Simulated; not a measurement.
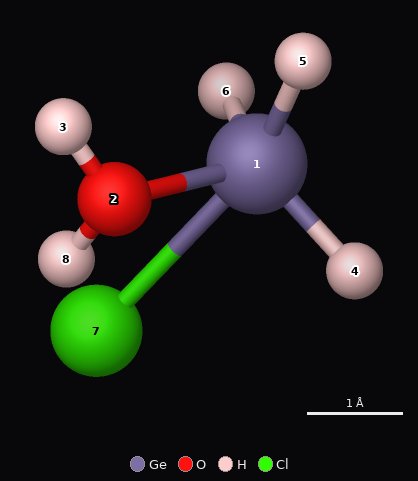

*The input geometry (ball-and-stick view, seen at a tilt; atoms are numbered from 1 in the order of the input). Sticks mark near contacts.*

Run report: GeH$_{5}$ClO, molecular dynamics (part 1 of 3)

The run: molecular dynamics of GeH$_{5}$ClO. Method and program: RKS PBE0/def2-SVP.

It belongs to a series of runs on one base structure; here: dynamics from the highest image of the converged band. Figures and captions count atoms from 1; the log counts them from 0 in places.

Input
```yaml
crystal:
  periodic: [false, false, false]
  atoms:
    - { symbol: Ge, position_ang: [0.07366, -0.156703, -0.081419] }
    - { symbol: O, position_ang: [0.08682, -0.070116, 1.932393] }
    - { symbol: H, position_ang: [-0.780031, -0.057409, 2.363589] }
    - { symbol: H, position_ang: [1.417238, 0.276038, -0.658351] }
    - { symbol: H, position_ang: [-0.838495, 1.109895, -0.037436] }
    - { symbol: H, position_ang: [-0.769068, -1.240556, -0.756708] }
    - { symbol: Cl, position_ang: [1.346861, -2.210275, 0.950574] }
    - { symbol: H, position_ang: [0.563714, -0.982373, 2.045057] }
basis:
  gaussian: { orbitals: def2-SVP }
hamiltonian:
  xc: pbe0
md:
  timestep: 0.5
  n_steps: 200
  ensemble: nve
  temperature: 100.0
  initial_velocities: maxwell_boltzmann
  seed: 5479
```

Hardware: 2 threads of Arm Neoverse V2, 24 GiB of memory available, shared host.

Launched with:
```bash
dft run input.yaml --threads 2 --pin off --max-ram 3072MiB --backend cpu --events-out ev --progress --plain --runs-dir out
```

Log
```
Engine: dft, aarch64-unknown-linux-gnu
Functional definition: PBE0
  parameter a = 0.25
  parameter kappa = 0.804
  parameter beta = 0.06672455060314922
  exchange = (1 - a)*pbe_x(kappa = kappa, mu = beta*pi^2/3) + a*exact_x
  correlation = pbe_c(beta = beta)
929 factors; integrals over basis functions are off by at most 2.8e-4 eV
mean field evaluation 1: about -71140.4713 eV, gradient 4.0e1 eV
mean field evaluation 2: about -71137.8790 eV, gradient 5.6e1 eV
mean field evaluation 4: about -71143.1089 eV, gradient 1.7e0 eV
mean field evaluation 8: about -71143.1270 eV, gradient 1.0e-1 eV
mean field -71143.12704294 eV, -2614.4616962844 hartree, gradient 2.2e-5 eV, S^2 0.000000; 0 other end points of the search recorded, 0 dependent functions left out
the calculation of the forces begins
reference -71143.12706653 eV, -2614.4616971516 hartree; 31, 31 occupied and 58, 58 virtual orbitals, 929 factors
md step     0: t =     0.00 fs  T =   100.0 K  F+E_penalty+E_count = -71143.12704294 eV  E_kin = 0.077556 eV  conserved = -71143.04948694 eV  (26 SCF iters)
these checks for a lower state are left out or cut short: starts, cluster_reference, orbital_swaps, neighbouring_geometries, increment
929 factors; integrals over basis functions are off by at most 2.8e-4 eV
mean field evaluation 16: about -71143.1133 eV, gradient 5.5e-1 eV
mean field -71143.12577767 eV, -2614.4616497869 hartree, gradient 2.0e-5 eV, S^2 0.000000; 0 other end points of the search recorded, 0 dependent functions left out
the calculation of the forces begins
reference -71143.12580128 eV, -2614.4616506544 hartree; 31, 31 occupied and 58, 58 virtual orbitals, 929 factors
md step     1: t =     0.50 fs  T =    98.4 K  F+E_penalty+E_count = -71143.12577767 eV  E_kin = 0.076312 eV  conserved = -71143.04946589 eV  (23 SCF iters)
[... from here on the SCF iterations and repeated set-up lines of each step are left out, up to the last step ...]
md step     2: t =     1.00 fs  T =    93.9 K  F+E_penalty+E_count = -71143.12224888 eV  E_kin = 0.072839 eV  conserved = -71143.04940998 eV  (23 SCF iters)
md step     3: t =     1.50 fs  T =    87.7 K  F+E_penalty+E_count = -71143.11732754 eV  E_kin = 0.067987 eV  conserved = -71143.04934101 eV  (23 SCF iters)
md step     4: t =     2.00 fs  T =    81.0 K  F+E_penalty+E_count = -71143.11208885 eV  E_kin = 0.062804 eV  conserved = -71143.04928490 eV  (24 SCF iters)
md step     5: t =     2.50 fs  T =    75.0 K  F+E_penalty+E_count = -71143.10741323 eV  E_kin = 0.058155 eV  conserved = -71143.04925863 eV  (23 SCF iters)
md step     6: t =     3.00 fs  T =    70.2 K  F+E_penalty+E_count = -71143.10372484 eV  E_kin = 0.054463 eV  conserved = -71143.04926220 eV  (24 SCF iters)
md step     7: t =     3.50 fs  T =    66.7 K  F+E_penalty+E_count = -71143.10098605 eV  E_kin = 0.051704 eV  conserved = -71143.04928164 eV  (23 SCF iters)
md step     8: t =     4.00 fs  T =    64.0 K  F+E_penalty+E_count = -71143.09890589 eV  E_kin = 0.049606 eV  conserved = -71143.04929990 eV  (23 SCF iters)
md step     9: t =     4.50 fs  T =    61.8 K  F+E_penalty+E_count = -71143.09720261 eV  E_kin = 0.047896 eV  conserved = -71143.04930689 eV  (23 SCF iters)
md step    10: t =     5.00 fs  T =    59.9 K  F+E_penalty+E_count = -71143.09576292 eV  E_kin = 0.046460 eV  conserved = -71143.04930326 eV  (23 SCF iters)
md step    11: t =     5.50 fs  T =    58.5 K  F+E_penalty+E_count = -71143.09463606 eV  E_kin = 0.045338 eV  conserved = -71143.04929762 eV  (23 SCF iters)
md step    12: t =     6.00 fs  T =    57.5 K  F+E_penalty+E_count = -71143.09390514 eV  E_kin = 0.044605 eV  conserved = -71143.04929991 eV  (23 SCF iters)
md step    13: t =     6.50 fs  T =    57.0 K  F+E_penalty+E_count = -71143.09353308 eV  E_kin = 0.044217 eV  conserved = -71143.04931586 eV  (23 SCF iters)
md step    14: t =     7.00 fs  T =    56.6 K  F+E_penalty+E_count = -71143.09327210 eV  E_kin = 0.043928 eV  conserved = -71143.04934393 eV  (23 SCF iters)
md step    15: t =     7.50 fs  T =    55.8 K  F+E_penalty+E_count = -71143.09268674 eV  E_kin = 0.043311 eV  conserved = -71143.04937541 eV  (23 SCF iters)
md step    16: t =     8.00 fs  T =    54.0 K  F+E_penalty+E_count = -71143.09129152 eV  E_kin = 0.041895 eV  conserved = -71143.04939673 eV  (24 SCF iters)
md step    17: t =     8.50 fs  T =    50.8 K  F+E_penalty+E_count = -71143.08876213 eV  E_kin = 0.039367 eV  conserved = -71143.04939515 eV  (23 SCF iters)
md step    18: t =     9.00 fs  T =    46.1 K  F+E_penalty+E_count = -71143.08513754 eV  E_kin = 0.035773 eV  conserved = -71143.04936424 eV  (23 SCF iters)
md step    19: t =     9.50 fs  T =    40.8 K  F+E_penalty+E_count = -71143.08091542 eV  E_kin = 0.031606 eV  conserved = -71143.04930945 eV  (23 SCF iters)
md step    20: t =    10.00 fs  T =    35.7 K  F+E_penalty+E_count = -71143.07695850 eV  E_kin = 0.027709 eV  conserved = -71143.04924932 eV  (22 SCF iters)
md step    21: t =    10.50 fs  T =    32.2 K  F+E_penalty+E_count = -71143.07420586 eV  E_kin = 0.024998 eV  conserved = -71143.04920778 eV  (23 SCF iters)
md step    22: t =    11.00 fs  T =    31.1 K  F+E_penalty+E_count = -71143.07330227 eV  E_kin = 0.024100 eV  conserved = -71143.04920233 eV  (26 SCF iters)
md step    23: t =    11.50 fs  T =    32.4 K  F+E_penalty+E_count = -71143.07433178 eV  E_kin = 0.025098 eV  conserved = -71143.04923355 eV  (24 SCF iters)
md step    24: t =    12.00 fs  T =    35.5 K  F+E_penalty+E_count = -71143.07680807 eV  E_kin = 0.027523 eV  conserved = -71143.04928514 eV  (23 SCF iters)
md step    25: t =    12.50 fs  T =    39.4 K  F+E_penalty+E_count = -71143.07992345 eV  E_kin = 0.030590 eV  conserved = -71143.04933374 eV  (23 SCF iters)
md step    26: t =    13.00 fs  T =    43.3 K  F+E_penalty+E_count = -71143.08290811 eV  E_kin = 0.033546 eV  conserved = -71143.04936176 eV  (23 SCF iters)
md step    27: t =    13.50 fs  T =    46.3 K  F+E_penalty+E_count = -71143.08530601 eV  E_kin = 0.035942 eV  conserved = -71143.04936446 eV  (23 SCF iters)
md step    28: t =    14.00 fs  T =    48.6 K  F+E_penalty+E_count = -71143.08705352 eV  E_kin = 0.037704 eV  conserved = -71143.04934968 eV  (23 SCF iters)
md step    29: t =    14.50 fs  T =    50.3 K  F+E_penalty+E_count = -71143.08836555 eV  E_kin = 0.039035 eV  conserved = -71143.04933090 eV  (23 SCF iters)
md step    30: t =    15.00 fs  T =    51.8 K  F+E_penalty+E_count = -71143.08952411 eV  E_kin = 0.040203 eV  conserved = -71143.04932102 eV  (23 SCF iters)
md step    31: t =    15.50 fs  T =    53.3 K  F+E_penalty+E_count = -71143.09067688 eV  E_kin = 0.041350 eV  conserved = -71143.04932656 eV  (23 SCF iters)
md step    32: t =    16.00 fs  T =    54.7 K  F+E_penalty+E_count = -71143.09173260 eV  E_kin = 0.042387 eV  conserved = -71143.04934593 eV  (23 SCF iters)
md step    33: t =    16.50 fs  T =    55.5 K  F+E_penalty+E_count = -71143.09238925 eV  E_kin = 0.043020 eV  conserved = -71143.04936908 eV  (22 SCF iters)
md step    34: t =    17.00 fs  T =    55.3 K  F+E_penalty+E_count = -71143.09228820 eV  E_kin = 0.042906 eV  conserved = -71143.04938232 eV  (23 SCF iters)
md step    35: t =    17.50 fs  T =    54.0 K  F+E_penalty+E_count = -71143.09123031 eV  E_kin = 0.041856 eV  conserved = -71143.04937388 eV  (23 SCF iters)
md step    36: t =    18.00 fs  T =    51.6 K  F+E_penalty+E_count = -71143.08935590 eV  E_kin = 0.040015 eV  conserved = -71143.04934123 eV  (24 SCF iters)
md step    37: t =    18.50 fs  T =    48.8 K  F+E_penalty+E_count = -71143.08717848 eV  E_kin = 0.037884 eV  conserved = -71143.04929497 eV  (23 SCF iters)
md step    38: t =    19.00 fs  T =    46.6 K  F+E_penalty+E_count = -71143.08541590 eV  E_kin = 0.036160 eV  conserved = -71143.04925578 eV  (23 SCF iters)
md step    39: t =    19.50 fs  T =    45.7 K  F+E_penalty+E_count = -71143.08467325 eV  E_kin = 0.035430 eV  conserved = -71143.04924329 eV  (23 SCF iters)
md step    40: t =    20.00 fs  T =    46.3 K  F+E_penalty+E_count = -71143.08514311 eV  E_kin = 0.035879 eV  conserved = -71143.04926427 eV  (23 SCF iters)
md step    41: t =    20.50 fs  T =    48.0 K  F+E_penalty+E_count = -71143.08650340 eV  E_kin = 0.037195 eV  conserved = -71143.04930811 eV  (23 SCF iters)
md step    42: t =    21.00 fs  T =    49.9 K  F+E_penalty+E_count = -71143.08807953 eV  E_kin = 0.038726 eV  conserved = -71143.04935325 eV  (23 SCF iters)
md step    43: t =    21.50 fs  T =    51.3 K  F+E_penalty+E_count = -71143.08917179 eV  E_kin = 0.039791 eV  conserved = -71143.04938040 eV  (23 SCF iters)
md step    44: t =    22.00 fs  T =    51.5 K  F+E_penalty+E_count = -71143.08935454 eV  E_kin = 0.039973 eV  conserved = -71143.04938195 eV  (23 SCF iters)
md step    45: t =    22.50 fs  T =    50.6 K  F+E_penalty+E_count = -71143.08859816 eV  E_kin = 0.039235 eV  conserved = -71143.04936360 eV  (27 SCF iters)
md step    46: t =    23.00 fs  T =    48.8 K  F+E_penalty+E_count = -71143.08718588 eV  E_kin = 0.037847 eV  conserved = -71143.04933885 eV  (23 SCF iters)
md step    47: t =    23.50 fs  T =    46.7 K  F+E_penalty+E_count = -71143.08550577 eV  E_kin = 0.036184 eV  conserved = -71143.04932128 eV  (23 SCF iters)
md step    48: t =    24.00 fs  T =    44.5 K  F+E_penalty+E_count = -71143.08383710 eV  E_kin = 0.034519 eV  conserved = -71143.04931857 eV  (23 SCF iters)
md step    49: t =    24.50 fs  T =    42.4 K  F+E_penalty+E_count = -71143.08222779 eV  E_kin = 0.032898 eV  conserved = -71143.04932985 eV  (23 SCF iters)
md step    50: t =    25.00 fs  T =    40.2 K  F+E_penalty+E_count = -71143.08050772 eV  E_kin = 0.031162 eV  conserved = -71143.04934618 eV  (23 SCF iters)
md step    51: t =    25.50 fs  T =    37.5 K  F+E_penalty+E_count = -71143.07842800 eV  E_kin = 0.029074 eV  conserved = -71143.04935423 eV  (23 SCF iters)
md step    52: t =    26.00 fs  T =    34.2 K  F+E_penalty+E_count = -71143.07586808 eV  E_kin = 0.026525 eV  conserved = -71143.04934291 eV  (23 SCF iters)
md step    53: t =    26.50 fs  T =    30.6 K  F+E_penalty+E_count = -71143.07301236 eV  E_kin = 0.023703 eV  conserved = -71143.04930899 eV  (23 SCF iters)
md step    54: t =    27.00 fs  T =    27.2 K  F+E_penalty+E_count = -71143.07039502 eV  E_kin = 0.021133 eV  conserved = -71143.04926192 eV  (24 SCF iters)
md step    55: t =    27.50 fs  T =    25.2 K  F+E_penalty+E_count = -71143.06874867 eV  E_kin = 0.019527 eV  conserved = -71143.04922171 eV  (23 SCF iters)
md step    56: t =    28.00 fs  T =    25.1 K  F+E_penalty+E_count = -71143.06869440 eV  E_kin = 0.019485 eV  conserved = -71143.04920927 eV  (23 SCF iters)
md step    57: t =    28.50 fs  T =    27.3 K  F+E_penalty+E_count = -71143.07042193 eV  E_kin = 0.021188 eV  conserved = -71143.04923387 eV  (23 SCF iters)
md step    58: t =    29.00 fs  T =    31.3 K  F+E_penalty+E_count = -71143.07354657 eV  E_kin = 0.024260 eV  conserved = -71143.04928693 eV  (24 SCF iters)
md step    59: t =    29.50 fs  T =    36.0 K  F+E_penalty+E_count = -71143.07723955 eV  E_kin = 0.027893 eV  conserved = -71143.04934665 eV  (24 SCF iters)
md step    60: t =    30.00 fs  T =    40.2 K  F+E_penalty+E_count = -71143.08056433 eV  E_kin = 0.031175 eV  conserved = -71143.04938960 eV  (23 SCF iters)
md step    61: t =    30.50 fs  T =    43.1 K  F+E_penalty+E_count = -71143.08283702 eV  E_kin = 0.033434 eV  conserved = -71143.04940280 eV  (23 SCF iters)
md step    62: t =    31.00 fs  T =    44.4 K  F+E_penalty+E_count = -71143.08383378 eV  E_kin = 0.034446 eV  conserved = -71143.04938740 eV  (23 SCF iters)
md step    63: t =    31.50 fs  T =    44.4 K  F+E_penalty+E_count = -71143.08378005 eV  E_kin = 0.034425 eV  conserved = -71143.04935543 eV  (23 SCF iters)
md step    64: t =    32.00 fs  T =    43.6 K  F+E_penalty+E_count = -71143.08316924 eV  E_kin = 0.033847 eV  conserved = -71143.04932203 eV  (23 SCF iters)
md step    65: t =    32.50 fs  T =    42.8 K  F+E_penalty+E_count = -71143.08252291 eV  E_kin = 0.033223 eV  conserved = -71143.04929965 eV  (23 SCF iters)
md step    66: t =    33.00 fs  T =    42.4 K  F+E_penalty+E_count = -71143.08219531 eV  E_kin = 0.032902 eV  conserved = -71143.04929336 eV  (24 SCF iters)
md step    67: t =    33.50 fs  T =    42.5 K  F+E_penalty+E_count = -71143.08229177 eV  E_kin = 0.032992 eV  conserved = -71143.04930006 eV  (23 SCF iters)
md step    68: t =    34.00 fs  T =    43.1 K  F+E_penalty+E_count = -71143.08271681 eV  E_kin = 0.033407 eV  conserved = -71143.04931021 eV  (23 SCF iters)
md step    69: t =    34.50 fs  T =    43.9 K  F+E_penalty+E_count = -71143.08332146 eV  E_kin = 0.034008 eV  conserved = -71143.04931304 eV  (27 SCF iters)
md step    70: t =    35.00 fs  T =    44.8 K  F+E_penalty+E_count = -71143.08407291 eV  E_kin = 0.034771 eV  conserved = -71143.04930218 eV  (23 SCF iters)
md step    71: t =    35.50 fs  T =    46.2 K  F+E_penalty+E_count = -71143.08514868 eV  E_kin = 0.035868 eV  conserved = -71143.04928118 eV  (23 SCF iters)
md step    72: t =    36.00 fs  T =    48.5 K  F+E_penalty+E_count = -71143.08687395 eV  E_kin = 0.037610 eV  conserved = -71143.04926445 eV  (23 SCF iters)
md step    73: t =    36.50 fs  T =    51.9 K  F+E_penalty+E_count = -71143.08949943 eV  E_kin = 0.040230 eV  conserved = -71143.04926958 eV  (22 SCF iters)
md step    74: t =    37.00 fs  T =    56.3 K  F+E_penalty+E_count = -71143.09293393 eV  E_kin = 0.043628 eV  conserved = -71143.04930560 eV  (23 SCF iters)
md step    75: t =    37.50 fs  T =    60.9 K  F+E_penalty+E_count = -71143.09661019 eV  E_kin = 0.047246 eV  conserved = -71143.04936468 eV  (23 SCF iters)
md step    76: t =    38.00 fs  T =    64.7 K  F+E_penalty+E_count = -71143.09960779 eV  E_kin = 0.050184 eV  conserved = -71143.04942427 eV  (23 SCF iters)
md step    77: t =    38.50 fs  T =    66.5 K  F+E_penalty+E_count = -71143.10099908 eV  E_kin = 0.051540 eV  conserved = -71143.04945902 eV  (23 SCF iters)
md step    78: t =    39.00 fs  T =    65.5 K  F+E_penalty+E_count = -71143.10023979 eV  E_kin = 0.050786 eV  conserved = -71143.04945390 eV  (24 SCF iters)
md step    79: t =    39.50 fs  T =    61.9 K  F+E_penalty+E_count = -71143.09740455 eV  E_kin = 0.047994 eV  conserved = -71143.04941054 eV  (23 SCF iters)
md step    80: t =    40.00 fs  T =    56.5 K  F+E_penalty+E_count = -71143.09316658 eV  E_kin = 0.043822 eV  conserved = -71143.04934488 eV  (23 SCF iters)
md step    81: t =    40.50 fs  T =    50.6 K  F+E_penalty+E_count = -71143.08855376 eV  E_kin = 0.039275 eV  conserved = -71143.04927867 eV  (23 SCF iters)
md step    82: t =    41.00 fs  T =    45.6 K  F+E_penalty+E_count = -71143.08460311 eV  E_kin = 0.035371 eV  conserved = -71143.04923243 eV  (22 SCF iters)
md step    83: t =    41.50 fs  T =    42.3 K  F+E_penalty+E_count = -71143.08204288 eV  E_kin = 0.032825 eV  conserved = -71143.04921764 eV  (22 SCF iters)
md step    84: t =    42.00 fs  T =    41.1 K  F+E_penalty+E_count = -71143.08110967 eV  E_kin = 0.031875 eV  conserved = -71143.04923426 eV  (22 SCF iters)
md step    85: t =    42.50 fs  T =    41.6 K  F+E_penalty+E_count = -71143.08154770 eV  E_kin = 0.032276 eV  conserved = -71143.04927146 eV  (23 SCF iters)
md step    86: t =    43.00 fs  T =    43.2 K  F+E_penalty+E_count = -71143.08278019 eV  E_kin = 0.033469 eV  conserved = -71143.04931166 eV  (22 SCF iters)
md step    87: t =    43.50 fs  T =    44.9 K  F+E_penalty+E_count = -71143.08418362 eV  E_kin = 0.034845 eV  conserved = -71143.04933814 eV  (23 SCF iters)
md step    88: t =    44.00 fs  T =    46.4 K  F+E_penalty+E_count = -71143.08534606 eV  E_kin = 0.036003 eV  conserved = -71143.04934299 eV  (23 SCF iters)
md step    89: t =    44.50 fs  T =    47.5 K  F+E_penalty+E_count = -71143.08618549 eV  E_kin = 0.036854 eV  conserved = -71143.04933158 eV  (23 SCF iters)
```

Timing: the PBE0/def2-SVP dynamics run behind this (8 atoms in its input) needed 5.8 min on 2 threads of Arm Neoverse V2. The machine was shared, so the time is rough. The program was a development build.
